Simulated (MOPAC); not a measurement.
# PM6-D3 run of NbNH2Cl2O (SMILES [NH2][Nb](=[O])([Cl])[Cl])

What is the adiabatic ionisation energy of NbNH2Cl2O at PM6-D3? 

The calculation is run with MOPAC 23.2.5.

### Step 1. Starting point

The species is NbNH2Cl2O (7 atoms), meant as a singlet with charge 0. As SMILES, `[NH2][Nb](=[O])([Cl])[Cl]`. All atoms were displaced at random from a relaxed shape. The run starts from this shape.

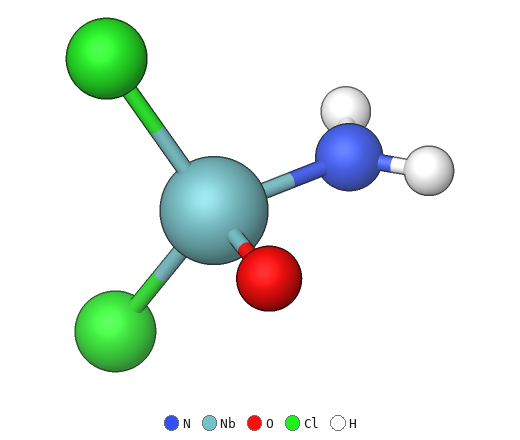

The structure, seen from a chosen angle (nitrogen blue, niobium teal, oxygen red, chlorine green, hydrogen white).

### Step 2. A structure relaxation at PM6-D3

calc.mop

```
PM6-D3 GNORM=0.01 DISP GRADIENTS CYCLES=300 EF PRECISE AUX(PRECISION=6) THREADS=1
Cl2H2NNbO charge 0

N     -0.617691 1     0.489929 1     0.928546 1
Nb     0.440266 1    -0.353430 1    -0.491432 1
O      1.591548 1    -1.234604 1     0.378051 1
Cl    -0.899777 1    -1.746485 1    -1.733176 1
Cl     1.410147 1     1.294193 1    -1.778093 1
H     -1.417045 1     1.099489 1     0.742046 1
H     -0.448871 1     0.374902 1     1.911376 1
```

The run is started by

```console
$ mopac calc.mop
```

calc.out:

```text
MOPAC v23.2.5
PM6-D3 CALCULATION RESULTS
[...]
 *  GNORM      - EXIT WHEN GRADIENT NORM DROPS BELOW 0.010
[...]
           Empirical Formula: H2 N O Nb Cl2  =     7 atoms
      MOLECULAR POINT GROUP   :   Cs
[...]
 CYCLE:     1 TIME:   0.008 TIME LEFT:  2.00D  GRAD.:    59.171 HEAT: -121.8063
[...]
 CYCLE:    33 TIME:   0.000 TIME LEFT:  2.00D  GRAD.:     0.010 HEAT: -123.5401
[...]
     SCF FIELD WAS ACHIEVED
[...]
                              SUM =       -123.54007 KCAL/MOL = FINAL HEAT OF FORMATION
          TOTAL ENERGY            =      -1122.96822 EV
          ELECTRONIC ENERGY       =      -3045.33741 EV
          CORE-CORE REPULSION     =       1922.36919 EV
          COSMO AREA              =        155.86 SQUARE ANGSTROMS
          COSMO VOLUME            =        172.69 CUBIC ANGSTROMS
          GRADIENT NORM           =          0.00958          =       0.00362 PER ATOM
          IONIZATION POTENTIAL    =         10.221290 EV
          HOMO LUMO ENERGIES (EV) =        -10.221 -0.590
          NO. OF FILLED LEVELS    =         16
          MOLECULAR WEIGHT        =        195.8343         POINT GROUP:  Cs
[...]
                             CARTESIAN COORDINATES
   1    N       -0.631572704     0.490459576     0.952929880
   2   Nb        0.390603268    -0.313354657    -0.515171342
   3    O        1.599738714    -1.226077573     0.288322307
   4   Cl       -0.908794730    -1.835968919    -1.694067815
   5   Cl        1.502496665     1.316362958    -1.741658075
   6    H       -1.418393878     1.089949806     0.771806676
   7    H       -0.445827591     0.362960648     1.928098876
           Empirical Formula: H2 N O Nb Cl2  =     7 atoms
      MOLECULAR POINT GROUP   :   Cs
[...]
              NET ATOMIC CHARGES AND DIPOLE CONTRIBUTIONS
  ATOM NO.   TYPE          CHARGE      No. of ELECS.   s-Pop       p-Pop       d-Pop
    1          N          -0.399803        5.3998     1.46555     3.93425
    2         Nb           0.579896        4.4201     0.69368     0.69351     3.03291
    3          O          -0.247385        6.2474     1.79015     4.45724
    4         Cl          -0.202300        7.2023     1.99342     5.20729     0.00159
    5         Cl          -0.202298        7.2023     1.99342     5.20729     0.00159
    6          H           0.234468        0.7655     0.76553
    7          H           0.237422        0.7626     0.76258
 DIPOLE           X         Y         Z       TOTAL
 POINT-CHG.    -2.283     1.789     2.799     4.030
 HYBRID        -0.568     0.429    -0.443     0.838
 SUM           -2.851     2.217     2.356     4.312
[...]
 * JOB ENDED NORMALLY *
[...]
```

Wall time 0.2 s (1 thread of Arm Neoverse V2, shared host).

Step by step:

```
step  energy from the first frame kept (eV)  largest force (eV/Å)
   0                                 0.0000                1.7978
   2                                -0.0266                1.2049
   4                                -0.0480                0.4102
   6                                -0.0626                0.4271
   8                                -0.0730                0.1649
  10                                -0.0740                0.0389
  12                                -0.0750                0.0618
  14                                -0.0751                0.0085
  16                                -0.0751                0.0098
  18                                -0.0752                0.0085
  20                                -0.0752                0.0051
  22                                -0.0752                0.0015
  24                                -0.0752                0.0025
  26                                -0.0752                0.0017
  28                                -0.0752                0.0012
  30                                -0.0752                0.0005
  32                                -0.0752                0.0002
```

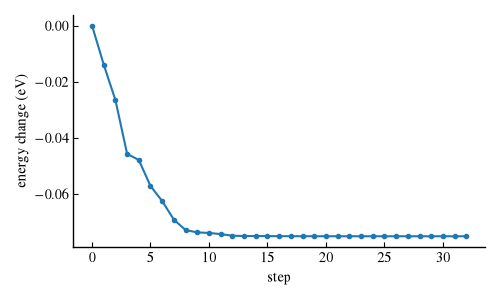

Energy along the run.

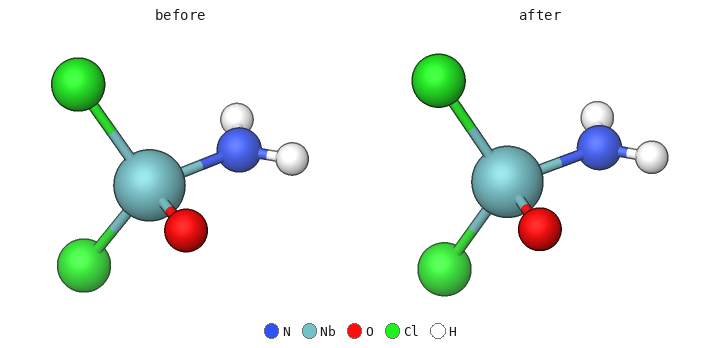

Before and after, at one scale.

After the run. Bond lengths: N1–Nb2 1.961 Å, Nb2–O3 1.715 Å, Nb2–Cl4 2.323 Å, Nb2–Cl5 2.323 Å, N1–H6 1.006 Å, N1–H7 1.001 Å. Angles: N1–Nb2–O3 103.6°, N1–Nb2–Cl4 110.9°, N1–Nb2–Cl5 110.9°, O3–Nb2–Cl4 106.5°, O3–Nb2–Cl5 106.5°, Cl4–Nb2–Cl5 117.4°, Nb2–N1–H6 121.2°, Nb2–N1–H7 125.5°, H6–N1–H7 113.4°.

### Step 3. The doublet cation: a structure relaxation at PM6-D3

mol.mop

```
DISP CHARGE=1 GNORM=0.05 CYCLES=300 PM6-D3 AUX(PRECISION=6) T=10M THREADS=1


N     -0.631573 +1     0.490460 +1     0.952930 +1
Nb     0.390603 +1    -0.313355 +1    -0.515171 +1
O      1.599739 +1    -1.226078 +1     0.288322 +1
Cl    -0.908795 +1    -1.835969 +1    -1.694068 +1
Cl     1.502497 +1     1.316363 +1    -1.741658 +1
H     -1.418394 +1     1.089950 +1     0.771807 +1
H     -0.445828 +1     0.362961 +1     1.928099 +1
```

The run is started by

```console
$ mopac mol.mop
```

mol.out:

```text
MOPAC v23.2.5
PM6-D3 CALCULATION RESULTS
[...]
 *  GNORM      - EXIT WHEN GRADIENT NORM DROPS BELOW 0.050
[...]
           Empirical Formula: H2 N O Nb Cl2  =     7 atoms
      MOLECULAR POINT GROUP   :   Cs
[...]
 CYCLE:     1 TIME:   0.016 TIME LEFT: 10.00M  GRAD.:   145.536 HEAT:  97.42336
[...]
 CYCLE:    89 TIME:   0.008 TIME LEFT:  9.99M  GRAD.:     0.044 HEAT:  83.09311
[...]
     SCF FIELD WAS ACHIEVED
[...]
                              SUM =         83.09311 KCAL/MOL = FINAL HEAT OF FORMATION
          TOTAL ENERGY            =      -1114.00951 EV
          ELECTRONIC ENERGY       =      -3025.69712 EV
          CORE-CORE REPULSION     =       1911.68761 EV
          COSMO AREA              =        156.57 SQUARE ANGSTROMS
          COSMO VOLUME            =        173.21 CUBIC ANGSTROMS
          GRADIENT NORM           =          0.04366          =       0.01650 PER ATOM
          IONIZATION POTENTIAL    =         14.975539 EV
          ALPHA SOMO LUMO (EV)    =        -15.033 -5.761
          BETA  SOMO LUMO (EV)    =        -14.976 -7.258
          NO. OF ALPHA ELECTRONS  =         16
          NO. OF BETA  ELECTRONS  =         15
          MOLECULAR WEIGHT        =        195.8343         POINT GROUP:  Cs
[...]
                             CARTESIAN COORDINATES
   1    N       -0.723524233     0.559296833     1.211569240
   2   Nb        0.316457624    -0.254806565    -0.530031659
   3    O        1.581804653    -1.127846809     0.213509812
   4   Cl       -0.673381950    -1.867425807    -1.753297718
   5   Cl        1.469516131     1.134700261    -1.877965987
   6    H       -0.477087821     1.439419919     1.641510932
   7    H       -1.461630168     0.067364764     1.694676602
           Empirical Formula: H2 N O Nb Cl2  =     7 atoms
      MOLECULAR POINT GROUP   :   Cs
[...]
              NET ATOMIC CHARGES AND DIPOLE CONTRIBUTIONS
  ATOM NO.   TYPE          CHARGE      No. of ELECS.   s-Pop       p-Pop       d-Pop
    1          N          -0.072744        5.0727     1.53155     3.54119
    2         Nb           0.568490        4.4315     0.69895     0.63229     3.10027
    3          O          -0.114472        6.1145     1.79724     4.31723
    4         Cl           0.051004        6.9490     1.99290     4.95384     0.00226
    5         Cl           0.050911        6.9491     1.99290     4.95393     0.00226
    6          H           0.258425        0.7416     0.74158
    7          H           0.258386        0.7416     0.74161
 DIPOLE           X         Y         Z       TOTAL
 POINT-CHG.    -3.702     2.850     5.047     6.878
 HYBRID        -1.227     0.903     0.652     1.657
 SUM           -4.929     3.753     5.699     8.418
[...]
                    (S**2)  =    0.770632
[...]
 * JOB ENDED NORMALLY *
[...]
```

It took 0.58 s on 1 thread of Arm Neoverse V2, shared host.

The path in brief:

```csv
step,energy from the first frame kept (eV),largest force (eV/Å)
0,0.0000,4.9880
4,-0.3944,1.1197
8,-0.5152,0.3338
12,-0.5681,0.1284
16,-0.5713,0.0473
20,-0.5728,0.0372
24,-0.5730,0.0026
28,-0.5731,0.0024
32,-0.5731,0.0029
36,-0.5731,0.0043
40,-0.5731,0.0019
44,-0.5731,0.0206
48,-0.5731,0.1732
52,-0.5757,0.1054
56,-0.5783,0.2431
60,-0.5873,0.2538
64,-0.6001,0.1896
68,-0.6079,0.0311
72,-0.6161,0.2982
76,-0.6200,0.0786
80,-0.6213,0.0415
84,-0.6214,0.0061
88,-0.6214,0.0010
```

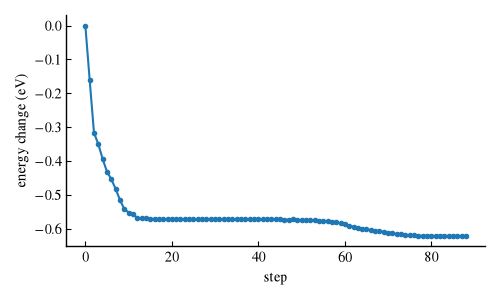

Energy along the run.

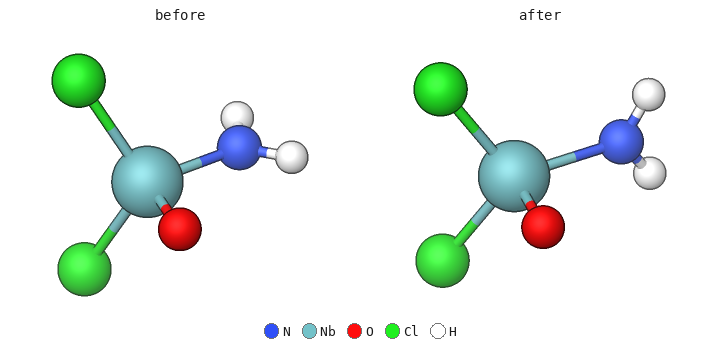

Before and after, at one scale.

After the run. Bond lengths: N1–Nb2 2.186 Å, Nb2–O3 1.708 Å, Nb2–Cl4 2.253 Å, Nb2–Cl5 2.253 Å, N1–H6 1.010 Å, N1–H7 1.010 Å. Angles: N1–Nb2–O3 101.3°, N1–Nb2–Cl4 119.3°, N1–Nb2–Cl5 119.4°, O3–Nb2–Cl4 101.3°, O3–Nb2–Cl5 101.3°, Cl4–Nb2–Cl5 110.0°, Nb2–N1–H6 123.2°, Nb2–N1–H7 123.2°, H6–N1–H7 113.5°.

### Step 4. Summary of results

At PM6-D3:

| quantity | value |
| --- | --- |
| run 1, PM6-D3: total energy at the end | -41.26832 Eh |
| run 1, PM6-D3: dipole moment | 4.31 D |
| run 1, PM6-D3: HOMO energy | -10.22 eV |
| run 1, PM6-D3: LUMO energy | -0.59 eV |
| run 1, PM6-D3: HOMO–LUMO gap | 9.63 eV |
| run 1, PM6-D3: dispersion energy | -6.17 kJ/mol |
| run 1, PM6-D3: heat of formation | -123.5 kcal/mol |
| doublet cation: total energy at the end | -40.93909 Eh |
| doublet cation: HOMO energy (over α and β) | -14.98 eV |
| doublet cation: LUMO energy (over α and β) | -7.26 eV |
| doublet cation: dispersion energy | -6.09 kJ/mol |
| doublet cation: heat of formation | 83.1 kcal/mol |
| doublet cation: ⟨S²⟩ | 0.771 |
| adiabatic ionisation energy (to the doublet cation, no zero-point term) | 8.960 eV |

What this shows: The adiabatic ionisation energy (to the doublet cation, no zero-point term) is 8.96 eV (207 kcal/mol). The optimisation (run 1, PM6-D3) took 32 steps and changed the energy by -0.075 eV. The optimisation (doublet cation) took 88 steps and changed the energy by -0.621 eV.
